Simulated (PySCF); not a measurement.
# CH7FO2Si2: the cost of one run

The runs use PySCF 2.14.0, with density-fitted response routines of our own; the level of theory stands in each step. All values are computed, except where a source is named. Atoms are numbered from 0 throughout.

## 1. Starting geometry

13 atoms, charge 0, multiplicity 1; geometry from: GFN2-xTB. The atoms were then displaced at random by about 0.01 Å, so the start is not that level's minimum.

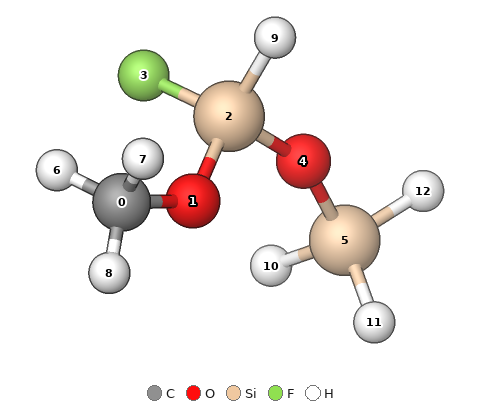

The starting geometry (carbon grey, oxygen red, silicon light orange, fluorine green, hydrogen white), atoms numbered; sticks join atoms by distance.

## 2. Geometry optimisation at PBE0-D3(BJ)/def2-SVP

The job: settings as JSON, then the geometry in Å.

```
{"job": {"xc": "PBE0", "basis": "def2-SVP", "d3": "d3bj", "grid": 1, "shake": 0.01, "kind": "geom"}, "charge": 0, "multiplicity": 1}
C     -2.368280    -0.777210    -0.110540
O     -1.049680    -0.409360     0.065510
Si    -0.286060     0.927590    -0.381790
F     -0.430230     1.143960    -1.959710
O      1.282570     0.690250    -0.092330
Si     2.666520    -0.151100    -0.036980
H     -2.682090    -0.609900    -1.153170
H     -3.014230    -0.137430     0.521800
H     -2.502460    -1.796620     0.174630
H     -0.672220     2.158310     0.274780
H      2.887350    -0.771850    -1.333030
H      2.542170    -1.162740     1.022360
H      3.632450     0.879220     0.275650
```

Command:

```console
$ OMP_NUM_THREADS=1 python probes_run.py task.json out
```

The driver reads the jobs from task.json and runs them one after another.

**Question.** How long does this first job take on 1 thread of Arm Neoverse V1, shared host, and how much memory does it need?

About 69 s, with a peak of 0.53 GiB.
